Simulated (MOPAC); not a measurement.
# C3H5NO (methoxyacetonitrile) at PM7

What is the vertical ionisation energy of C3H5NO (methoxyacetonitrile) at PM7? 

Program for the calculation: MOPAC 23.2.5.

3 further runs of the same task are left out: 3 set aside as unsound or not needed.

## Step 1: The molecule

The species is C3H5NO (10 atoms), meant as a singlet with charge 0. As SMILES, `COCC#N`. Geometry: optimised at PM7. This is one conformer, not always the lowest.

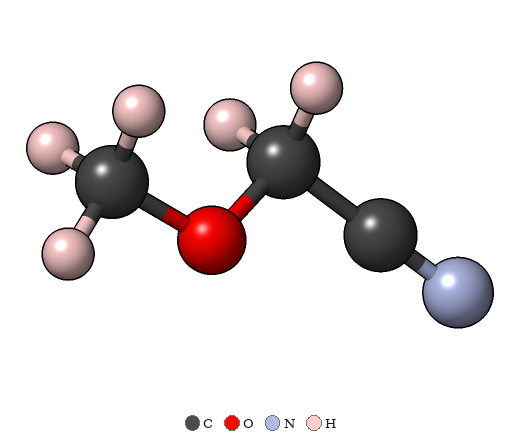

Viewed from a chosen angle; carbon dark grey, oxygen red, nitrogen light blue, hydrogen pink.

## Step 2: Vibrational wavenumbers at PM7

The input, input.mop:

```
THERMO(200,600,200) FORCE PM7 THREADS=1 AUX(PRECISION=6)
C3H5NO

C 0.019370 1 -0.165546 1 -1.511367 1
O 0.645262 1 -0.103336 1 -0.242588 1
C -0.288340 1 0.128844 1 0.809767 1
C 0.507887 1 0.166032 1 2.025515 1
N 1.133595 1 0.197035 1 2.996363 1
H -0.464700 1 0.782607 1 -1.764218 1
H 0.870871 1 -0.346550 1 -2.183672 1
H -0.687664 1 -0.998755 1 -1.567046 1
H -1.036033 1 -0.695462 1 0.838546 1
H -0.815539 1 1.094450 1 0.639480 1
```

Command:

```sh
$ mopac input.mop
```

input.out, cut to the lines that bear on the results:

```text
MOPAC v23.2.5
PM7 CALCULATION RESULTS
[...]
           Empirical Formula: C3 H5 N O  =    10 atoms
      MOLECULAR POINT GROUP   :   Cs
[...]
 DIPOLE           X         Y         Z       TOTAL
 POINT-CHG.    -4.320     1.670     0.004     4.631
 HYBRID        -0.280    -0.106     0.000     0.300
 SUM           -4.600     1.564     0.005     4.859
          GRADIENT NORM =   0.01772
[...]
          ZERO POINT ENERGY      45.738 KCAL/MOL
[...]
 FREQUENCY            37.89         C  1 -- O  2         +21.5% (999.0%)      0.0%
[...]
 FREQUENCY           163.63         C  1 -- H  7         +31.1% (319.4%)      0.0%
[...]
 FREQUENCY          2650.80         C  1 -- H  8         +49.1% ( 72.3%)     98.0%
[...]
 FREQUENCY          2652.56         C  1 -- H  7         +61.6% ( 81.0%)     99.7%
[...]
 FREQUENCY          2702.21         C  3 -- H 10         +48.3% ( 68.3%)     96.6%
[...]
 FREQUENCY          2744.91         C  1 -- H  7         +37.3% ( 58.5%)     96.7%
[...]
   TEMP. (K)   PARTITION FUNCTION   H.O.F.    ENTHALPY  HEAT CAPACITY ENTROPY
                                   KCAL/MOL   CAL/MOLE    CAL/K/MOL  CAL/K/MOL
 298.00  VIB.     0.2668D+02                  1900.0276    12.2941    12.9016
         ROT.     0.6757D+05                   888.2803     2.9808    25.0805
         INT.     0.1803D+07                  2788.3079    15.2749    37.9821
         TRA.     0.5793D+27                  1480.4672     4.9680    38.6982
         TOT.                       -9.797    4268.7750    20.2429    76.6802
 200.00  VIB.     0.9099D+01                   896.1731     8.3320     8.8690
         ROT.     0.3715D+05                   596.1613     2.9808    23.8918
[...]
           FORCE CONSTANT IN CARTESIAN COORDINATES (Millidynes/A)
    ATOM   CHEMICAL       X               Y               Z
   NUMBER   SYMBOL  FORCE CONSTANT  FORCE CONSTANT  FORCE CONSTANT
      1       C        7.388846        6.670108        6.092971
      2       O        7.625968        6.275645        0.865994
      3       C        8.634633        7.174228        5.963852
      4       C       26.523051        2.315575        1.838786
      5       N       21.234346        0.632092        0.355185
      6       H        1.263515        1.214153        2.883954
      7       H        0.955817        3.821505        0.554943
      8       H        1.259205        1.210065        2.892351
      9       H        1.152990        1.553901        2.737693
     10       H        1.156655        1.558486        2.729444
[...]
 * JOB ENDED NORMALLY *
[...]
```

Run time: 0.16 s. Hardware: 1 thread of Arm Neoverse N1, shared host.

## Step 3: The doublet cation: a single-point energy at PM7

The input, mol.mop:

```
PM7 CHARGE=1 1SCF DISP AUX(PRECISION=6) T=10M THREADS=1
C3H5NO energy

C 0.019370 1 -0.165546 1 -1.511367 1
O 0.645262 1 -0.103336 1 -0.242588 1
C -0.288340 1 0.128844 1 0.809767 1
C 0.507887 1 0.166032 1 2.025515 1
N 1.133595 1 0.197035 1 2.996363 1
H -0.464700 1 0.782607 1 -1.764218 1
H 0.870871 1 -0.346550 1 -2.183672 1
H -0.687664 1 -0.998755 1 -1.567046 1
H -1.036033 1 -0.695462 1 0.838546 1
H -0.815539 1 1.094450 1 0.639480 1
```

Command:

```sh
$ mopac mol.mop
```

mol.out, cut to the lines that bear on the results:

```text
MOPAC v23.2.5
PM7 CALCULATION RESULTS
[...]
           Empirical Formula: C3 H5 N O  =    10 atoms
      MOLECULAR POINT GROUP   :   Cs
[...]
     SCF FIELD WAS ACHIEVED
[...]
                              SUM =        223.60598 KCAL/MOL = FINAL HEAT OF FORMATION
          TOTAL ENERGY            =       -906.33070 EV
          ELECTRONIC ENERGY       =      -2926.31303 EV
          CORE-CORE REPULSION     =       2019.98234 EV
          COSMO AREA              =        114.33 SQUARE ANGSTROMS
          COSMO VOLUME            =         96.70 CUBIC ANGSTROMS
          IONIZATION POTENTIAL    =         18.003729 EV
          ALPHA SOMO LUMO (EV)    =        -18.004 -6.739
          BETA  SOMO LUMO (EV)    =        -18.060 -9.535
          NO. OF ALPHA ELECTRONS  =         14
          NO. OF BETA  ELECTRONS  =         13
          MOLECULAR WEIGHT        =         71.0786         POINT GROUP:  Cs
[...]
              NET ATOMIC CHARGES AND DIPOLE CONTRIBUTIONS
  ATOM NO.   TYPE          CHARGE      No. of ELECS.   s-Pop       p-Pop
    1          C          -0.363536        4.3635     1.12040     3.24314
    2          O           0.348316        5.6517     1.90957     3.74211
    3          C          -0.173707        4.1737     1.10570     3.06801
    4          C          -0.031149        4.0311     1.09030     2.94085
    5          N           0.016928        4.9831     1.82563     3.15745
    6          H           0.236199        0.7638     0.76380
    7          H           0.231306        0.7687     0.76869
    8          H           0.236135        0.7639     0.76386
    9          H           0.249800        0.7502     0.75020
   10          H           0.249709        0.7503     0.75029
 DIPOLE           X         Y         Z       TOTAL
 POINT-CHG.    -3.078    -0.320    -6.307     7.025
 HYBRID        -0.185    -0.025    -0.430     0.469
 SUM           -3.262    -0.346    -6.738     7.494
[...]
                    (S**2)  =    0.757690
[...]
 * JOB ENDED NORMALLY *
[...]
```

Wall time 0.04 s (1 thread of Arm Neoverse N1, shared host).

## Step 4: Results

Level: PM7.

| quantity | value |
| --- | --- |
| run 2, PM7: heat of formation | -9.8 kcal/mol |
| run 2, PM7: lowest harmonic wavenumber | 38 cm⁻¹ |
| run 2, PM7: highest harmonic wavenumber | 2745 cm⁻¹ |
| run 2, PM7: zero-point energy | 191.4 kJ/mol |
| doublet cation: total energy | -33.30704 Eh |
| doublet cation: HOMO energy (over α and β) | -18.00 eV |
| doublet cation: LUMO energy (over α and β) | -9.54 eV |
| doublet cation: dispersion energy | -1.73 kJ/mol |
| doublet cation: heat of formation | 223.6 kcal/mol |
| doublet cation: ⟨S²⟩ | 0.758 |
| vertical ionisation energy (to the doublet cation) | 10.121 eV |

In words: The vertical ionisation energy comes to 10.12 eV (233 kcal/mol). All 24 modes (run 2, PM7) are real, so the shape is a minimum at this level.
